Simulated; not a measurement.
Molecular dynamics, with input and output: Si₄H₉Cl (part 3 of 3)

The same run, continued: Si₄H₉Cl; RKS r2SCAN/STO-3G. It belongs to a series of runs on one base structure; here: dynamics from the start.

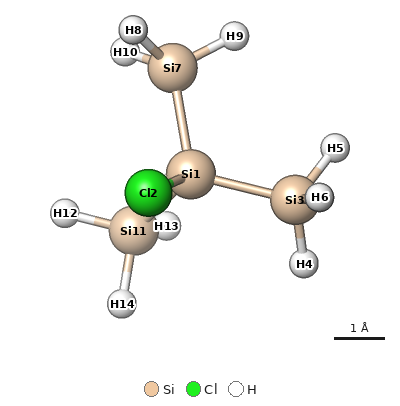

Fig. 1: The geometry at step 107 of the log (ball-and-stick view, seen at a tilt; atoms are numbered from 1 in the order of the input).

### Trajectory as extended XYZ, continued
```
14
Properties=species:S:1:pos:R:3:forces:R:3 step=54 time_fs=27.0 energy=-43677.76557 temperature=333.5
Si    0.0055   -0.0720   -0.0697    0.6691   0.0602  -0.1773
Cl    0.0647   -0.2960    2.0899   -0.0677   0.0428  -0.6688
Si    2.2503    0.0743   -0.7592   -1.1072   0.1534  -0.0921
H     2.8522   -1.2586   -0.7540   -0.0209   0.4631   0.0167
H     2.2888    0.6406   -2.1206   -0.0048  -0.3731   0.5817
H     2.9479    1.0101    0.1141   -0.0178  -0.3483  -0.1325
Si   -1.1549    1.8632   -0.5241   -2.0743  -0.1105  -0.7640
H    -2.3609    2.0491    0.3478    1.2163  -0.1701  -0.3738
H    -0.3677    3.0682   -0.5335    0.2554   0.0620   0.2595
H    -1.8019    1.8368   -1.8862    0.8570  -0.2835   1.0728
Si   -1.0993   -1.8813   -0.9679    0.5949  -1.0677  -0.5312
H    -2.4528   -2.0448   -0.5167   -0.3435   0.4069   0.0514
H    -1.0988   -1.7978   -2.4441   -0.0545   0.2114   0.7527
H    -0.5288   -3.2197   -0.6855    0.0982   0.9533   0.0049
14
Properties=species:S:1:pos:R:3:forces:R:3 step=64 time_fs=32.0 energy=-43677.94485 temperature=551.4
Si    0.0147   -0.0778   -0.0679    0.5187   0.3104  -0.2737
Cl    0.0673   -0.2934    2.0887   -0.0571   0.0000  -0.6056
Si    2.2359    0.0859   -0.7522   -0.7696  -0.4638   0.8754
H     2.7817   -1.2529   -0.7774    0.0574   0.0015  -0.1429
H     2.3032    0.6382   -2.0803    0.0806   0.1672  -0.1072
H     3.0413    0.8366    0.2021   -0.2160   0.0610  -0.3248
Si   -1.1637    1.8551   -0.5353    0.1810  -0.0310   0.4577
H    -2.1591    2.1039    0.5033    0.1179  -0.1525  -0.3358
H    -0.3389    3.0648   -0.5925   -0.0998  -0.5019  -0.0666
H    -1.8210    1.6853   -1.8193    0.0130   0.0729   0.1404
Si   -1.0931   -1.8863   -0.9747   -0.8485   0.9146   0.4475
H    -2.4987   -1.7800   -0.5313    0.7496  -0.3423  -0.0223
H    -1.1877   -1.7237   -2.4047    0.2770   0.0116  -0.1556
H    -0.5194   -3.1771   -0.6824   -0.0042  -0.0477   0.1137
14
Properties=species:S:1:pos:R:3:forces:R:3 step=75 time_fs=37.5 energy=-43677.60333 temperature=445.5
Si    0.0314   -0.0817   -0.0686    0.0512   0.4755  -0.3358
Cl    0.0700   -0.2902    2.0822   -0.0348  -0.0456  -0.4568
Si    2.2097    0.0955   -0.7355   -0.1395  -1.0056   0.2143
H     2.7094   -1.2523   -0.8493   -0.0178  -0.1933  -0.2230
H     2.3431    0.6803   -2.0506   -0.0012   0.2675   0.0921
H     3.1108    0.6477    0.2391   -0.0599   0.5969   0.0397
Si   -1.1717    1.8431   -0.5444    1.2286  -1.4039   0.9571
H    -1.8976    2.1433    0.6535   -0.8158   0.0166  -0.0803
H    -0.3017    2.9636   -0.6923    0.3230   0.3541  -0.4829
H    -1.8762    1.4981   -1.7431   -0.5731   0.4195  -0.1846
Si   -1.0917   -1.8825   -0.9794    0.4447   1.9549   0.1982
H    -2.4098   -1.5472   -0.5361   -0.5435  -0.7983   0.4547
H    -1.2226   -1.6286   -2.3943    0.4323  -0.3287  -0.1936
H    -0.5015   -3.1494   -0.6430   -0.2941  -0.3095   0.0008
14
Properties=species:S:1:pos:R:3:forces:R:3 step=86 time_fs=43.0 energy=-43677.57421 temperature=529.7
Si    0.0506   -0.0812   -0.0727   -0.7031   0.3304  -0.0855
Cl    0.0728   -0.2870    2.0709   -0.0295  -0.0604  -0.2938
Si    2.1798    0.0957   -0.7138    1.5469  -0.9393  -0.6631
H     2.6219   -1.2823   -0.9861   -0.1229   0.5471   0.0579
H     2.3813    0.7997   -1.9906   -0.2773  -0.0830   0.6079
H     3.1459    0.5870    0.2673   -0.4880   0.1399  -0.1884
Si   -1.1678    1.8170   -0.5442    0.0878  -0.5698   0.1685
H    -1.8179    2.1842    0.7554    0.0886  -0.0992  -1.3540
H    -0.2190    2.8873   -0.9244   -0.7304  -0.4654   0.0447
H    -2.0723    1.4190   -1.6990    0.6853   0.8323   1.3383
Si   -1.0876   -1.8583   -0.9817    0.2500   0.8433   0.4349
H    -2.4020   -1.5197   -0.4396    0.0956  -0.7876  -0.2528
H    -1.1444   -1.6142   -2.4299    0.0927  -0.4070   0.5199
H    -0.5624   -3.1906   -0.6023   -0.4956   0.7185  -0.3345
14
Properties=species:S:1:pos:R:3:forces:R:3 step=96 time_fs=48.0 energy=-43677.61414 temperature=679.2
Si    0.0637   -0.0775   -0.0777   -1.3428   0.0564   0.3587
Cl    0.0754   -0.2841    2.0571   -0.0484  -0.0691  -0.1113
Si    2.1615    0.0874   -0.6967    0.8471  -0.1595  -0.2448
H     2.5168   -1.2200   -1.1256    0.5038  -0.6031  -0.1029
H     2.3589    0.9297   -1.8167   -0.1864   0.5310  -0.7502
H     3.0845    0.5756    0.2746    0.1860  -0.0178   0.5902
Si   -1.1597    1.7836   -0.5419    2.3370  -0.5642  -0.1765
H    -1.7609    2.2309    0.6164   -0.6248   0.9483   1.6321
H    -0.2743    2.7387   -1.1653   -0.1294   0.2812   0.1413
H    -2.1894    1.5148   -1.4116   -1.4773  -0.5237  -1.4901
Si   -1.0809   -1.8238   -0.9796   -0.6867   1.1825   1.3897
H    -2.4083   -1.6777   -0.3883    0.0917   0.0524  -0.6477
H    -1.0349   -1.6953   -2.3869   -0.2616   0.0896  -0.8842
H    -0.7229   -3.1259   -0.6224    0.7918  -1.2040   0.2958
14
Properties=species:S:1:pos:R:3:forces:R:3 step=107 time_fs=53.5 energy=-43677.22398 temperature=492.9
Si    0.0661   -0.0729   -0.0797   -1.3164  -0.3274   0.8120
Cl    0.0781   -0.2813    2.0401   -0.0826  -0.1033   0.2160
Si    2.1511    0.0765   -0.6819    1.8690   0.7588  -1.5554
H     2.5062   -1.2225   -1.2902    0.2314   0.7293   0.4377
H     2.2725    1.1472   -1.7188   -0.1335  -0.9489   0.6088
H     3.0256    0.5392    0.3976   -0.2294  -0.5448  -0.2291
Si   -1.1399    1.7410   -0.5400   -3.6274   1.7660  -0.0299
H    -1.7478    2.4493    0.6738    1.3885  -0.6602  -1.1936
H    -0.3847    2.6246   -1.4164   -0.0265   0.0828   0.3839
H    -2.4878    1.5408   -1.2818    2.0876  -0.3336   0.7003
Si   -1.0770   -1.7780   -0.9671    0.0970  -2.9429  -0.6763
H    -2.4283   -1.8499   -0.4840   -0.4612   0.7504  -0.2891
H    -0.9762   -1.7730   -2.4547   -0.3080   0.3273   1.0077
H    -0.7388   -3.2031   -0.6096    0.5115   1.4466  -0.1931
14
Properties=species:S:1:pos:R:3:forces:R:3 step=118 time_fs=59.0 energy=-43677.56396 temperature=718.9
Si    0.0553   -0.0712   -0.0741   -0.6775  -0.4142   0.5003
Cl    0.0801   -0.2793    2.0245   -0.1172  -0.1610   0.6726
Si    2.1571    0.0717   -0.6793    0.3893   0.1670   0.3475
H     2.5790   -1.0986   -1.3719    0.3724  -0.4176  -0.2177
H     2.1600    1.1957   -1.5321    0.4182   0.6728  -0.7525
H     2.9329    0.3731    0.4952    0.2908  -0.1293  -0.0110
Si   -1.1465    1.7129   -0.5398    1.1104   1.8255  -0.8115
H    -1.4304    2.5684    0.5427    0.1283   0.5378   0.9930
H    -0.5000    2.5345   -1.5662   -0.0263  -0.3007   0.3486
H    -2.4000    1.4515   -1.0555   -1.6785  -0.8261  -0.7805
Si   -1.0752   -1.7547   -0.9577   -1.7643  -0.7540   0.1771
H    -2.5212   -1.8300   -0.6693    0.7416   0.4273   0.0685
H    -0.9903   -1.7625   -2.3645    0.1801   0.3832  -1.0776
H    -0.5911   -3.0253   -0.6127    0.6329  -1.0107   0.5431
14
Properties=species:S:1:pos:R:3:forces:R:3 step=129 time_fs=64.5 energy=-43677.38629 temperature=537.5
Si    0.0379   -0.0736   -0.0639    0.0919  -0.2569  -0.2950
Cl    0.0812   -0.2786    2.0147   -0.1124  -0.1943   1.1225
Si    2.1687    0.0702   -0.6773    0.4627   0.4905  -0.5690
H     2.7287   -1.0229   -1.4747   -0.3240   0.3165   0.2093
H     2.1584    1.3200   -1.4647    0.5836  -0.6112   0.3961
H     2.9045    0.1676    0.5698    0.2102   0.2227  -0.3163
Si   -1.1530    1.7040   -0.5448   -1.3932   1.4036   0.5592
H    -1.0447    2.7320    0.5413   -0.6427  -0.9436  -0.7236
H    -0.6069    2.3924   -1.6661    0.1683   0.0830  -0.6732
H    -2.5260    1.1991   -0.9289    1.1514   0.9012   0.6361
Si   -1.0851   -1.7450   -0.9505    1.3679  -1.6432  -1.5688
H    -2.4968   -1.7000   -0.8202   -0.6931  -0.2784   0.7441
H    -0.9640   -1.6546   -2.4251    0.2838  -0.0257   0.8112
H    -0.3369   -2.9655   -0.5220   -1.1544   0.5356  -0.3327
14
Properties=species:S:1:pos:R:3:forces:R:3 step=139 time_fs=69.5 energy=-43677.39010 temperature=480.7
Si    0.0236   -0.0778   -0.0574    0.6023   0.0390  -0.7404
Cl    0.0814   -0.2793    2.0138   -0.0880  -0.1754   1.2739
Si    2.1822    0.0722   -0.6784    0.4737   0.0736   0.2395
H     2.7991   -0.9241   -1.5361   -0.4303  -0.0635   0.0106
H     2.2882    1.3449   -1.3613    0.3162   0.0138   0.1290
H     2.9345    0.0422    0.5702    0.0262   0.2890  -0.3584
Si   -1.1644    1.7084   -0.5475    0.3988   1.0017  -1.1496
H    -0.8616    2.7270    0.4548   -0.8255  -0.1151  -0.1716
H    -0.6772    2.2684   -1.8458   -0.5475  -0.4736   0.9012
H    -2.5102    1.1407   -0.7328    0.2598   0.9728   0.3317
Si   -1.0873   -1.7479   -0.9551   -0.4200  -0.0400  -0.5576
H    -2.5514   -1.6458   -0.7935    0.7896  -0.5056   0.3387
H    -0.8782   -1.5627   -2.3721    0.0919  -0.2648  -0.1157
H    -0.3296   -2.8787   -0.4897   -0.6472  -0.7518  -0.1314
14
Properties=species:S:1:pos:R:3:forces:R:3 step=150 time_fs=75.0 energy=-43677.69043 temperature=590.1
Si    0.0148   -0.0817   -0.0573    0.9467   0.2730  -0.5008
Cl    0.0809   -0.2813    2.0223   -0.0759  -0.1119   1.0327
Si    2.1994    0.0757   -0.6779    0.1852   0.4865   0.0640
H     2.7697   -0.8544   -1.6113   -0.2934  -0.4121  -0.2239
H     2.5010    1.3794   -1.2249   -0.1974   0.0921  -0.0445
H     2.9894   -0.0225    0.5109    0.2056  -0.0854   0.3707
Si   -1.1716    1.7205   -0.5592    0.2606  -0.4424   0.5976
H    -0.8508    2.7464    0.3641   -0.0659   0.8008   0.2839
H    -0.8562    2.0623   -1.8906    0.0295   0.4732  -0.8989
H    -2.5206    1.2859   -0.4430   -0.7340   0.2350  -0.0486
Si   -1.0908   -1.7524   -0.9650    1.0091  -0.6585  -0.0215
H    -2.4824   -1.7061   -0.6795   -0.6300  -0.0525  -0.0553
H    -0.7701   -1.5335   -2.3528   -0.3799  -0.3599  -0.3067
H    -0.4835   -2.9738   -0.4886   -0.2602  -0.2377  -0.2486
```

The run was set up as follows.

### Input
```yaml
crystal:
  periodic: [false, false, false]
  atoms:
    - { symbol: Si, position_ang: [0.009466, -0.05763, -0.089571] }
    - { symbol: Cl, position_ang: [0.049595, -0.301983, 2.036998] }
    - { symbol: Si, position_ang: [2.16931, 0.061855, -0.763119] }
    - { symbol: H, position_ang: [2.891141, -1.139503, -0.410789] }
    - { symbol: H, position_ang: [2.210057, 0.209426, -2.201886] }
    - { symbol: H, position_ang: [2.837346, 1.199515, -0.172749] }
    - { symbol: Si, position_ang: [-1.12252, 1.862531, -0.495092] }
    - { symbol: H, position_ang: [-2.479873, 1.778742, -0.00683] }
    - { symbol: H, position_ang: [-0.470655, 2.993603, 0.124877] }
    - { symbol: H, position_ang: [-1.168088, 2.092745, -1.922648] }
    - { symbol: Si, position_ang: [-1.052846, -1.875985, -0.924789] }
    - { symbol: H, position_ang: [-2.397951, -1.975922, -0.403828] }
    - { symbol: H, position_ang: [-1.130847, -1.757242, -2.365327] }
    - { symbol: H, position_ang: [-0.334735, -3.090052, -0.607748] }
basis:
  gaussian: { orbitals: STO-3G }
hamiltonian:
  xc: r2scan
md:
  timestep: 0.5
  n_steps: 150
  ensemble: nvt_nose_hoover
  temperature: 400.0
  initial_velocities: maxwell_boltzmann
  seed: 457934
  nose_hoover: { tau: 20.0, chain_length: 1 }
```

Command:
```bash
dft run input.yaml --threads 1 --pin off --max-ram 2048MiB --backend cpu --events-out ev --progress --plain --runs-dir out
```

### Key numbers

| quantity | value |
| --- | --- |
| outcome | finished |
| mean temperature over the second half | 570 K |
| trajectory | 150 steps, 75 fs |
| ensemble | nvt_nose_hoover |
| temperature in the input | 400.0 K |
| time step | 0.5 fs |
| potential energy (last step) | −43677.6904 eV |
| mean-field energy (last step) | −43677.6904 eV |
| largest force (length of the vector) (last step) | 1.205 eV/Å |
| hardware | 1 thread of Arm Neoverse V2, 24 GiB of memory available, shared host |
| wall time | 15 min |
| peak memory | 0.14 GiB |

### Notes

So short a trajectory is not equilibrated. The mean temperature stays far from the 400 K of the thermostat over the second half: the run isn't equilibrated.
